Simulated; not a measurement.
# H5SbSe: the cost of one run

Computed with an electronic-structure code, Gaussian basis. Level: PBE0-D4 structure, single points in def2-TZVPPD.

Levels: PBE-D4, revPBE-D4, BLYP-D4, r2SCAN-D4, B97M-V, PBE0-D4, B3LYP-D4, HSE06-D4, wB97X-V, wB97M-V, B2PLYP, Hartree-Fock, MP2, CCSD, CCSD(T). The reference is CCSD(T) extrapolated to the basis limit. For elements past Ar these valence bases correlate outer-core shells poorly and lack relativity, so that limit is rough.

Cores are frozen in the correlated methods. Filled d shells of the heavier atoms are correlated. Core potentials replace the inner electrons past krypton, and spin-orbit coupling is left out. B3LYP uses VWN-RPA correlation. B2PLYP carries no dispersion term here.

164 further runs of the same task are left out: 164 set aside as unsound or not needed. Runs told in other sessions of the task aren't counted.

## 1. The system as given

The pair, from a GFN2-xTB docking trial: 7 atoms, charge 0, spin multiplicity 1.

Atoms are counted from 1 here; the program's logs count them from 0.

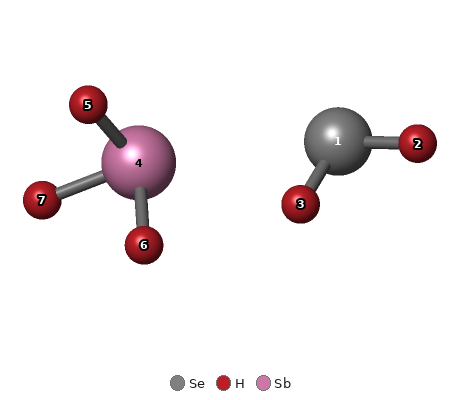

Start geometry, drawn with selenium grey, hydrogen red, antimony pink; atoms are numbered from 1 in the order of the file.

Coordinates:

```xyz
7
charge 0, multiplicity 1
Se    0.6229    0.2638   -1.9407
H     0.5004   -0.0556   -3.3474
H    -0.6345   -0.3645   -1.6665
Sb    0.3037    0.5151    1.3564
H     0.7018   -1.0694    1.7503
H    -1.2345   -0.0290    0.9187
H    -0.2598    0.7397    2.9292
```

Atoms 1 to 3 are fragment A (H2Se), the rest fragment B (SbH3).

## 2. A first relaxation in a small basis

Input file pre/in.yaml:

```yaml
crystal:
  periodic: [false, false, false]
  atoms:
    - {symbol: Se, position_ang: [0.622900, 0.263800, -1.940700]}
    - {symbol: H, position_ang: [0.500400, -0.055600, -3.347400]}
    - {symbol: H, position_ang: [-0.634500, -0.364500, -1.666500]}
    - {symbol: Sb, position_ang: [0.303700, 0.515100, 1.356400]}
    - {symbol: H, position_ang: [0.701800, -1.069400, 1.750300]}
    - {symbol: H, position_ang: [-1.234500, -0.029000, 0.918700]}
    - {symbol: H, position_ang: [-0.259800, 0.739700, 2.929200]}
basis:
  gaussian: {orbitals: def2-SVP}
hamiltonian: {xc: pbe, dispersion: d4}
relax: {f_tol: 0.03, max_steps: 250}
```

Launch:

```console
dft run in.yaml --threads 4 --pin off --events-out ev --progress --plain --max-ram 9574MiB
```

**Question.** How long does this run take on 4 threads of Arm Neoverse V1, shared host?

About 18 s.
